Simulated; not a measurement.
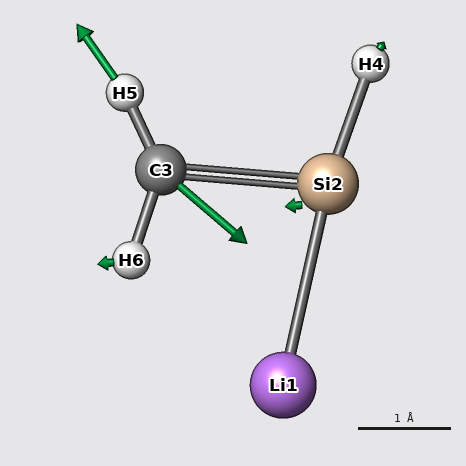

Arrows show the forces on the atoms, 0.1 Å of arrow for 1 eV/Å; forces under a tenth of the largest aren't drawn. Level of theory: ωB97M-V/def2-TZVPP.

Q: On which atom is the force largest, and how large is it?

A: On C3: 9.98 eV/Å.

Q: Which bond do the forces act along most?

A: C3–H5, now 0.942 Å: the forces push its atoms apart, so a first step downhill lengthens it.

List the force components in the frame of the picture (x right, y up, z towards the viewer), in eV/Å.

```tsv
atom	Fx	Fy	Fz
Li1	−0.04	0.00	0.01
Si2	−1.95	−0.20	0.15
C3	7.55	−6.46	0.95
H4	0.54	0.86	−0.20
H5	−4.23	6.02	−1.13
H6	−1.87	−0.22	0.23
```

Cost: the wB97M-V/def2-TZVPP run behind this (6 atoms in its input) needed 2.7 s of wall time on 4 threads (processor not recorded). The program was a development build.
